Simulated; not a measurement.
# Barriers and T(E) in SiC/NbB2, part 5 of 6

Wanted: barrier heights, local density of states and T(E) for SiC/NbB2. The semiconductor is SiC zinc blende(111), undoped, with its far face capped by hydrogen, and the metal is NbB2 AlB2(0001), in direct contact. After relaxation the nearest pair at the metal is Nb–Si at 2.99 Å, at a slant. The common net has a side of 3.097 Å, which strains the semiconductor by +0.0 % and the metal by -0.4 %, against typed lattice constants near PBE's. The first steps treat the bulk crystals alone.

PBE DFT, plane waves, PAW files (the session's first sound run).

So far, potential step in the lower lead (meV): step 5 (the contact's transmission, atomic planes in the barrier 6 …) 0.6.

## Step 6: The contact's transmission, atomic planes in the barrier 10, gap between the electrodes 15.1 Å

Level of this step: PBE DFT, plane waves, PAW files; ballistic transmission by layer matching between semi-infinite leads.

System of this step: SiC/NbB2. The cell holds 53 atoms: 15 C, 15 Si, 8 Nb, 14 B and 1 H. Cell: a = 3.097 Å, b = 3.097 Å, c = 90.881 Å, α = 90.0°, β = 90.0°, γ = 120.0°. Regions: left electrode, 20 atoms (10 C and 10 Si); barrier, 10 atoms (5 C and 5 Si); right electrode, 22 atoms (8 Nb and 14 B). Vacuum lies along c.

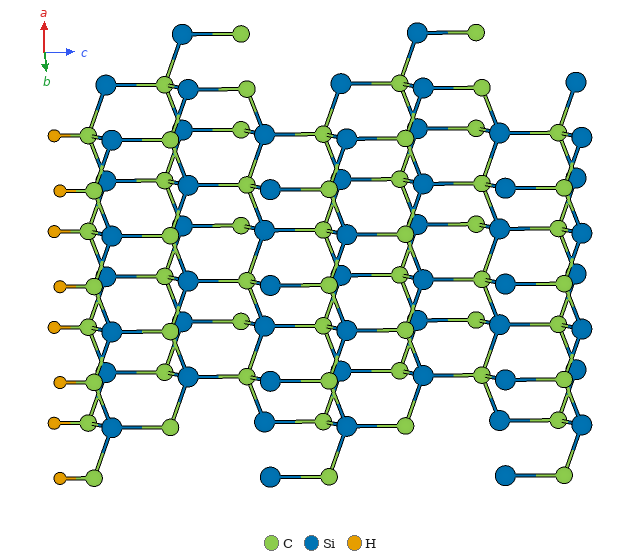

The cell of this step (carbon green, silicon blue, niobium red, boron purple, hydrogen orange). Drawn is a stretch of 17 Å of the 63 Å that the atoms span along c, seen along the normal of the ac plane, with neighbouring cells across it.

More semiconductor under the metal, by copies of a relaxed pair of planes.

Input file input.yaml:

```yaml
crystal:
  lattice:
    - [3.097, 0.0, 0.0]
    - [-1.5485, 2.6820806755, 0.0]
    - [0.0, 0.0, 90.8811471926]
  atoms:
    - { symbol: C, position: [0.66666667, 0.33333333, 0.1661510717] }
    - { symbol: Si, position: [0.0, 0.0, 0.1731064123] }
    - { symbol: C, position: [0.0, 0.0, 0.1939750209] }
    - { symbol: Si, position: [0.33333333, 0.66666667, 0.2009303616] }
    - { symbol: C, position: [0.33333333, 0.66666667, 0.2217989702] }
    - { symbol: Si, position: [0.66666667, 0.33333333, 0.2287543109] }
    - { symbol: C, position: [0.66666667, 0.33333333, 0.2496229195] }
    - { symbol: Si, position: [0.0, 0.0, 0.2565782601] }
    - { symbol: C, position: [0.0, 0.0, 0.2774468688] }
    - { symbol: Si, position: [0.33333333, 0.66666667, 0.2844022094] }
    - { symbol: C, position: [0.33333333, 0.66666667, 0.3052708181] }
    - { symbol: Si, position: [0.66666667, 0.33333333, 0.3122261587] }
    - { symbol: C, position: [0.66666667, 0.33333333, 0.3330947674] }
    - { symbol: Si, position: [0.0, 0.0, 0.340050108] }
    - { symbol: C, position: [0.0, 0.0, 0.3609187167] }
    - { symbol: Si, position: [0.33333333, 0.66666667, 0.3678740573] }
    - { symbol: C, position: [0.33333333, 0.66666667, 0.388742666] }
    - { symbol: Si, position: [0.66666667, 0.33333333, 0.3956980066] }
    - { symbol: C, position: [0.66666667, 0.33333333, 0.4165610215] }
    - { symbol: Si, position: [0.0, 0.0, 0.4235135071] }
    - { symbol: C, position: [0.0, 0.0, 0.4443820997] }
    - { symbol: Si, position: [0.33333333, 0.66666667, 0.4513344699] }
    - { symbol: C, position: [0.33333333, 0.66666667, 0.4722174201] }
    - { symbol: Si, position: [0.66666667, 0.33333333, 0.4791416824] }
    - { symbol: C, position: [0.66666667, 0.33333333, 0.5000602131] }
    - { symbol: Si, position: [0.0, 0.0, 0.5069844754] }
    - { symbol: C, position: [0.0, 0.0, 0.5279030061] }
    - { symbol: Si, position: [0.33333333, 0.66666667, 0.5348272684] }
    - { symbol: C, position: [0.33333333, 0.66666667, 0.5557457991] }
    - { symbol: Si, position: [0.66666667, 0.33333333, 0.563360501] }
    - { symbol: Nb, position: [0.0, 0.0, 0.5896985989] }
    - { symbol: B, position: [0.33333333, 0.66666667, 0.6069616361] }
    - { symbol: B, position: [0.66666667, 0.33333333, 0.6067763787] }
    - { symbol: Nb, position: [0.0, 0.0, 0.6253389954] }
    - { symbol: B, position: [0.33333333, 0.66666667, 0.6437234665] }
    - { symbol: B, position: [0.66666667, 0.33333333, 0.6437234665] }
    - { symbol: Nb, position: [0.0, 0.0, 0.6621079376] }
    - { symbol: B, position: [0.33333333, 0.66666667, 0.6804924088] }
    - { symbol: B, position: [0.66666667, 0.33333333, 0.6804924088] }
    - { symbol: Nb, position: [0.0, 0.0, 0.6988768799] }
    - { symbol: B, position: [0.33333333, 0.66666667, 0.717261351] }
    - { symbol: B, position: [0.66666667, 0.33333333, 0.717261351] }
    - { symbol: Nb, position: [0.0, 0.0, 0.7356458221] }
    - { symbol: B, position: [0.33333333, 0.66666667, 0.7540302932] }
    - { symbol: B, position: [0.66666667, 0.33333333, 0.7540302932] }
    - { symbol: Nb, position: [0.0, 0.0, 0.7724147643] }
    - { symbol: B, position: [0.33333333, 0.66666667, 0.7907992354] }
    - { symbol: B, position: [0.66666667, 0.33333333, 0.7907992354] }
    - { symbol: Nb, position: [0.0, 0.0, 0.8091837066] }
    - { symbol: B, position: [0.33333333, 0.66666667, 0.8275681777] }
    - { symbol: B, position: [0.66666667, 0.33333333, 0.8275681777] }
    - { symbol: Nb, position: [0.0, 0.0, 0.8459526488] }
    - { symbol: H, position: [0.66666667, 0.33333333, 0.1540473512] }
kpoints:
  mp_grid: { grid: [12, 12, 1] }
scf:
  occupations: { method: fermi_dirac, width: 0.1 }
  max_iter: 150
hamiltonian:
  xc: pbe
efield:
  axis: 3
  dipole_correction: true
output:
  transmission:
    kmesh: [18, 18]
    e_range: [-2.5, 2.5]
    de: 0.05
    leads: [[8, 10], [40, 43]]
  dos: { projected: true, e_range: [-6, 5], de: 0.05 }
  write_potential: true
  write_density: true
  volumetric_format: npy
```

Command:

```console
dft run input.yaml --threads 4 --pin off --max-ram 12288MiB --backend cpu --events-out ev --progress --plain --runs-dir out
```

Numbers of over 12 decimals in the logs are rounded to 6 here.

Output:

```text
[...]
Crystal: 53 atoms, lattice volume = 754.896 Å³
Basis set: ecut = 420 eV, 14691 PW (Γ)
Bands: 187, of which v1, the nominal top of the filled ones, is band 134 counted from 1 (133 counted from 0)
Symmetry: 6 space group operations
[...]
k-points: 19 of 144 (time reversal used)
[...]
SCF iter   1: F=—  HF=-51938.227752 eV  |F-HF|=—  |Δ(HF+E_count)|=         —  Δρ=4.74e-3  dr2=1.54e1  ethr=1.77e-3  p=-0.102 e·Å  D=-2.44e-2 V/Å  ΔV_dip=2.21 eV  dr2_dipole=4.26e0  V_vac-E_F(+/−)=4.71/2.50 eV  ⟨swp⟩=10.6  Hψ=20353  notcnv=0  defer=262
[...]
SCF iter  19: F=-51938.108350 eV  HF=-51938.108350 eV  |F-HF|=9.46e-8  |Δ(HF+E_count)|=   1.77e-8  Δρ=1.41e-6  dr2=9.72e-8  ethr=3.75e-11  p=-0.058 e·Å  D=-1.39e-2 V/Å  ΔV_dip=1.26 eV  dr2_dipole=5.00e-9  V_vac-E_F(+/−)=4.60/3.34 eV  ⟨swp⟩=34.1  Hψ=20611  notcnv=0
SCF 1 converged in 19 iterations: F = -51938.108350 eV  dr2 = 9.72e-8
[...]
transmission: 220 of 2183 steps passed
transmission: 438 of 2183 steps passed
[...]
transmission: 2183 of 2183 steps passed
[...]
SCF converged after 19 iterations
Free energy (F): -51938.108350 eV
[...]
Internal energy: -51937.775343 eV  (E = F + TS)
E sigma→0 (E₀):  -51937.941847 eV
Entropy (-TS):   -0.333007 eV (-6.283 meV/atom)
Fermi energy:    8.239052 eV
Dipole field:    D = -0.013945 V/Å  (p = -0.058176 e·Å, saw-weighted, corrected)
Work function:   Φ+ = 4.6042 eV   Φ− = 3.3368 eV
[...]
--- Band table (eV; the first three rows and the last of 19) ---
  k-point 0: bands = [... 130 lower, 7.4227, 7.4227, 7.4536, 7.6754, 7.6754, 7.7097, 7.7955, 7.7955, ... 49 higher]
  k-point 1: bands = [... 130 lower, 7.4362, 7.4554, 7.5150, 7.5276, 7.7584, 7.9450, 8.0553, 8.1127, ... 49 higher]
  k-point 2: bands = [... 130 lower, 7.6392, 7.6666, 7.7875, 7.9822, 8.1161, 8.2006, 8.2317, 8.2392, ... 49 higher]
  k-point 18: bands = [... 130 lower, 7.5745, 8.4522, 8.4782, 8.9348, 8.9776, 9.0258, 9.4388, 9.5326, ... 49 higher]
--- Transmission ---
  basis      : 73 plane waves across, 59 finite elements along
  points     : 37, standing for a mesh of 18 x 18
[...]
channels       : 0.000000e0 a spin
[...]
slowest decay  : 0.1797 /Å at (0.5000, 0.0000)
[...]
channels       : 1.330247e0 a spin
[...]
slowest decay  : 0.0358 /Å at (0.3333, 0.3333)
  junction   : crystal 0 to crystal 1, 34.06 to 63.77 Å
    transmission   : 0.000000e0 a spin
[...]
```

Run time: 4.6 min. Hardware: 4 threads of AMD EPYC 7R13 (Zen 3), shared host; peak memory 4.8 GiB; 18 min of CPU time.

Numbers from this step:

- free energy: -51938.1083 eV
- Fermi energy: 8.239 eV
- potential step in the lower lead: 2.1 meV
- work function, upper face: 4.604 eV
- work function, lower face: 3.337 eV
- dipole moment: -0.05818 e·Å
- dipole field: -0.01395 V/Å

One spin. Transmission, zone mean against energy, zero at the Fermi level:

```csv
energy (eV),"transmission, zone mean"
-2.5000,0.155
-2.4000,0.176
-2.2500,0.113
-2.0000,0.0514
-1.7500,0.0419
-1.5000,0.0784
-1.2500,0.0586
-1.0000,0.0656
-0.7500,0
-0.5000,0
-0.2500,0
0.0000,0
0.2500,0
0.5000,0
0.7500,0.00859
1.0000,0.0138
1.2500,0.0220
1.5000,0.0538
1.7000,0.0648
1.7500,0.0633
2.0000,0.0260
2.2500,0.126
2.5000,0.333
```

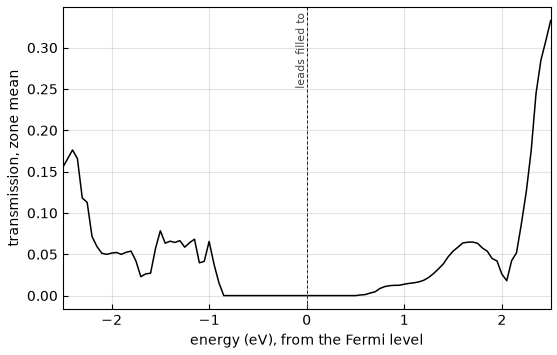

Transmission, zone mean, plotted against energy.

One spin. The open channels, zone mean by energy, zero at the Fermi level:

| energy (eV) | lower lead | upper lead |
| --- | --- | --- |
| -2.500 | 1.52 | 0.546 |
| -2.000 | 1.17 | 0.231 |
| -1.500 | 0.583 | 0.380 |
| -1.000 | 0.157 | 0.756 |
| -0.500 | 0 | 0.997 |
| 0.000 | 0 | 1.33 |
| 0.500 | 0 | 1.79 |
| 1.000 | 0.120 | 2.05 |
| 1.500 | 0.213 | 1.85 |
| 2.000 | 0.343 | 1.62 |
| 2.500 | 0.602 | 2.01 |

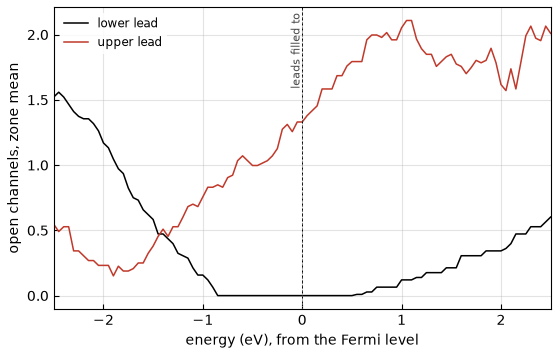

Open channels, zone mean, plotted against energy.

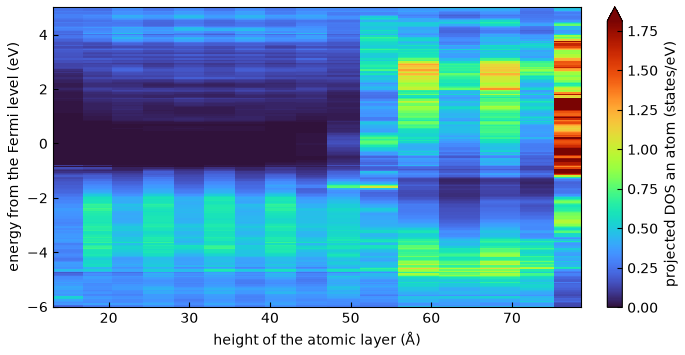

Projected DOS an atom over height of the atomic layer and energy from the Fermi level. Layers: H C Si C Si C Si C Si C Si C Si C Si C Si C Si C Si C Si C Si C Si C Si C Si Nb B2 Nb B2 Nb B2 Nb B2 Nb B2 Nb B2 Nb B2 Nb; projections on atoms miss part of the total, and the computed bands can run out at the top of the range; a column is the mean of 3 neighbouring layers, the last of those left over.

The semiconductor's channels close between -0.90 and +0.55 eV. In the worse lead the potential repeats within 11 meV, which the program lets pass.

## Step 7: The contact's transmission, atomic planes in the barrier 14, gap between the electrodes 20.16 Å

System of this step: SiC/NbB2. The cell holds 57 atoms: 17 C, 17 Si, 8 Nb, 14 B and 1 H. Its edges and angles: a = 3.097 Å, b = 3.097 Å, c = 95.942 Å, α = 90.0°, β = 90.0°, γ = 120.0°. Regions: left electrode, 20 atoms (10 C and 10 Si); barrier, 14 atoms (7 C and 7 Si); right electrode, 22 atoms (8 Nb and 14 B). Vacuum lies along c.

More semiconductor under the metal, by copies of a relaxed pair of planes.

Input file input.yaml:

```yaml
crystal:
  lattice:
    - [3.097, 0.0, 0.0]
    - [-1.5485, 2.6820806755, 0.0]
    - [0.0, 0.0, 95.9419171295]
  atoms:
    - { symbol: C, position: [0.66666667, 0.33333333, 0.1573868904] }
    - { symbol: Si, position: [0.0, 0.0, 0.1639753489] }
    - { symbol: C, position: [0.0, 0.0, 0.1837431746] }
    - { symbol: Si, position: [0.33333333, 0.66666667, 0.1903316331] }
    - { symbol: C, position: [0.33333333, 0.66666667, 0.2100994588] }
    - { symbol: Si, position: [0.66666667, 0.33333333, 0.2166879172] }
    - { symbol: C, position: [0.66666667, 0.33333333, 0.2364557429] }
    - { symbol: Si, position: [0.0, 0.0, 0.2430442014] }
    - { symbol: C, position: [0.0, 0.0, 0.2628120271] }
    - { symbol: Si, position: [0.33333333, 0.66666667, 0.2694004855] }
    - { symbol: C, position: [0.33333333, 0.66666667, 0.2891683112] }
    - { symbol: Si, position: [0.66666667, 0.33333333, 0.2957567697] }
    - { symbol: C, position: [0.66666667, 0.33333333, 0.3155245954] }
    - { symbol: Si, position: [0.0, 0.0, 0.3221130538] }
    - { symbol: C, position: [0.0, 0.0, 0.3418808795] }
    - { symbol: Si, position: [0.33333333, 0.66666667, 0.348469338] }
    - { symbol: C, position: [0.33333333, 0.66666667, 0.3682371637] }
    - { symbol: Si, position: [0.66666667, 0.33333333, 0.3748256222] }
    - { symbol: C, position: [0.66666667, 0.33333333, 0.3945881492] }
    - { symbol: Si, position: [0.0, 0.0, 0.4011739032] }
    - { symbol: C, position: [0.0, 0.0, 0.4209417137] }
    - { symbol: Si, position: [0.33333333, 0.66666667, 0.4275273584] }
    - { symbol: C, position: [0.33333333, 0.66666667, 0.4473087692] }
    - { symbol: Si, position: [0.66666667, 0.33333333, 0.4538677886] }
    - { symbol: C, position: [0.66666667, 0.33333333, 0.4736829031] }
    - { symbol: Si, position: [0.0, 0.0, 0.4802419225] }
    - { symbol: C, position: [0.0, 0.0, 0.500057037] }
    - { symbol: Si, position: [0.33333333, 0.66666667, 0.5066160564] }
    - { symbol: C, position: [0.33333333, 0.66666667, 0.5264311709] }
    - { symbol: Si, position: [0.66666667, 0.33333333, 0.5329901903] }
    - { symbol: C, position: [0.66666667, 0.33333333, 0.5528053048] }
    - { symbol: Si, position: [0.0, 0.0, 0.5593643242] }
    - { symbol: C, position: [0.0, 0.0, 0.5791794387] }
    - { symbol: Si, position: [0.33333333, 0.66666667, 0.5863924782] }
    - { symbol: Nb, position: [0.66666667, 0.33333333, 0.6113412871] }
    - { symbol: B, position: [0.0, 0.0, 0.627693729] }
    - { symbol: B, position: [0.33333333, 0.66666667, 0.6275182436] }
    - { symbol: Nb, position: [0.66666667, 0.33333333, 0.6451017144] }
    - { symbol: B, position: [0.0, 0.0, 0.6625164365] }
    - { symbol: B, position: [0.33333333, 0.66666667, 0.6625164365] }
    - { symbol: Nb, position: [0.66666667, 0.33333333, 0.6799311586] }
    - { symbol: B, position: [0.0, 0.0, 0.6973458807] }
    - { symbol: B, position: [0.33333333, 0.66666667, 0.6973458807] }
    - { symbol: Nb, position: [0.66666667, 0.33333333, 0.7147606028] }
    - { symbol: B, position: [0.0, 0.0, 0.732175325] }
    - { symbol: B, position: [0.33333333, 0.66666667, 0.732175325] }
    - { symbol: Nb, position: [0.66666667, 0.33333333, 0.7495900471] }
    - { symbol: B, position: [0.0, 0.0, 0.7670047692] }
    - { symbol: B, position: [0.33333333, 0.66666667, 0.7670047692] }
    - { symbol: Nb, position: [0.66666667, 0.33333333, 0.7844194913] }
    - { symbol: B, position: [0.0, 0.0, 0.8018342134] }
    - { symbol: B, position: [0.33333333, 0.66666667, 0.8018342134] }
    - { symbol: Nb, position: [0.66666667, 0.33333333, 0.8192489355] }
    - { symbol: B, position: [0.0, 0.0, 0.8366636576] }
    - { symbol: B, position: [0.33333333, 0.66666667, 0.8366636576] }
    - { symbol: Nb, position: [0.66666667, 0.33333333, 0.8540783797] }
    - { symbol: H, position: [0.66666667, 0.33333333, 0.1459216203] }
kpoints:
  mp_grid: { grid: [12, 12, 1] }
scf:
  occupations: { method: fermi_dirac, width: 0.1 }
  max_iter: 150
hamiltonian:
  xc: pbe
efield:
  axis: 3
  dipole_correction: true
output:
  transmission:
    kmesh: [18, 18]
    e_range: [-2.5, 2.5]
    de: 0.05
    leads: [[8, 10], [44, 47]]
  dos: { projected: true, e_range: [-6, 5], de: 0.05 }
  write_potential: true
  write_density: true
  volumetric_format: npy
```

Output:

```text
[...]
Crystal: 57 atoms, lattice volume = 796.932 Å³
Basis set: ecut = 420 eV, 15513 PW (Γ)
Bands: 199, of which v1, the nominal top of the filled ones, is band 142 counted from 1 (141 counted from 0)
Symmetry: 6 space group operations
[...]
k-points: 19 of 144 (time reversal used)
[...]
points     : 37, standing for a mesh of 18 x 18
[...]
channels       : 0.000000e0 a spin
[...]
slowest decay  : 0.1721 /Å at (0.5000, 0.0000)
[...]
channels       : 1.330247e0 a spin
[...]
slowest decay  : 0.0358 /Å at (0.3333, 0.3333)
  junction   : crystal 0 to crystal 1, 36.59 to 68.83 Å
    transmission   : 0.000000e0 a spin
[...]
[key lines of the parts left out:]
SCF converged after 20 iterations
Free energy (F): -53712.428515 eV
Fermi energy:    8.362908 eV
Dipole field:    D = -0.013714 V/Å  (p = -0.060397 e·Å, saw-weighted, corrected)
Work function:   Φ+ = 4.6046 eV   Φ− = 3.2889 eV
```

The job ended after 5.3 min (4 threads; peak memory 5.3 GiB; 21 min of CPU time).

One spin. The transmission, zone mean by energy, zero at the Fermi level:

```
energy (eV)  transmission, zone mean
    -2.5000                    0.152
    -2.4000                    0.171
    -2.2500                    0.115
    -2.0000                   0.0521
    -1.7500                   0.0193
    -1.5000                   0.0541
    -1.4000                   0.0670
    -1.2500                   0.0568
    -1.0000                   0.0306
    -0.7500                        0
    -0.5000                        0
    -0.2500                        0
     0.0000                        0
     0.2500                        0
     0.5000                   4.4e-4
     0.7500                  0.00895
     1.0000                   0.0137
     1.2500                   0.0218
     1.5000                   0.0539
     1.6000                   0.0653
     1.7500                   0.0633
     2.0000                   0.0256
     2.2500                    0.127
     2.5000                    0.333
```

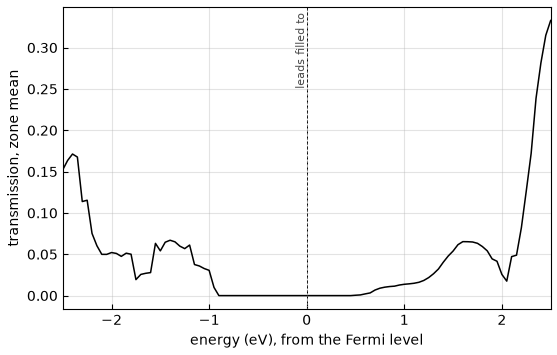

Transmission, zone mean against energy.

The semiconductor's channels close between -0.95 and +0.50 eV. In the worse lead the potential repeats within 11 meV, which the program lets pass.

## Step 8: Side by side

Times are for 4 threads of AMD EPYC 7R13 (Zen 3), shared host. The series side by side:

```csv
no.,gap between the electrodes (Å),potential step in the lower lead (meV),time,memory (GiB)
1,10.04,0.6,4.6 min,4.3
2,15.1,2.1,4.6 min,4.8
3,20.16,6,5.3 min,5.3
```

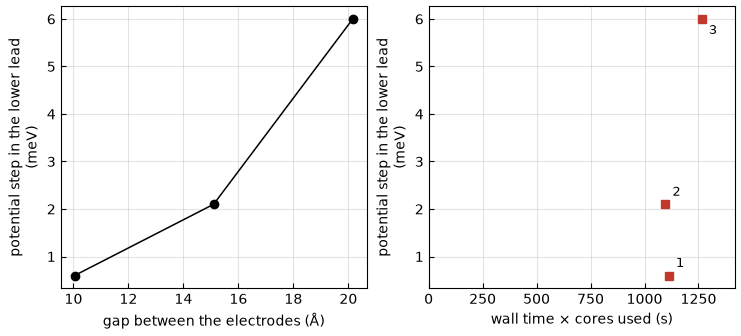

The series as plots; the last panel sets the first result against cost, with the runs numbered as in the table.

The runs together. Transmission, zone mean against energy, zero at the Fermi level:

```
energy (eV)    10.04     15.1    20.16
    -2.5000    0.153    0.155    0.152
    -2.4000    0.171    0.176    0.171
    -2.2500    0.115    0.113    0.115
    -2.0000   0.0536   0.0514   0.0521
    -1.7500   0.0506   0.0419   0.0193
    -1.5000   0.0796   0.0784   0.0541
    -1.4500   0.0833   0.0634   0.0646
    -1.2500   0.0702   0.0586   0.0568
    -1.0000   0.0714   0.0656   0.0306
    -0.7500        0        0        0
    -0.5000        0        0        0
    -0.2500        0        0        0
     0.0000        0        0        0
     0.2500        0        0        0
     0.5000        0        0   4.4e-4
     0.7500  0.00521  0.00859  0.00895
     1.0000   0.0126   0.0138   0.0137
     1.2500   0.0224   0.0220   0.0218
     1.5000   0.0541   0.0538   0.0539
     1.7000   0.0654   0.0648   0.0649
     1.7500   0.0643   0.0633   0.0633
     2.0000   0.0264   0.0260   0.0256
     2.2500    0.127    0.126    0.127
     2.5000    0.322    0.333    0.333
```

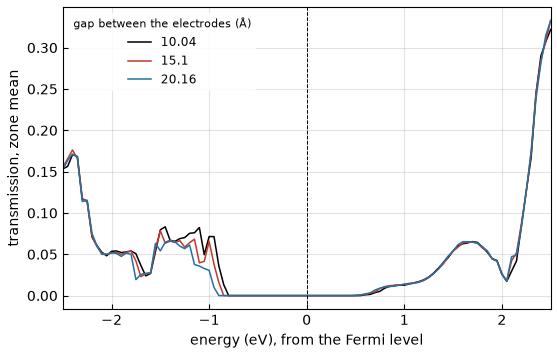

Transmission, zone mean against energy.

[end of part 5 of 6]

[Logs are printed without paths, hosts, clocks, repeated set-up lines and the standing remarks that a program may print on its own settings, such as how far it seeks lower states.]

[Hosts, paths, dates, database ids (printed as entryN), source tags and the programs' standing remarks are cut or masked in the printed files.]
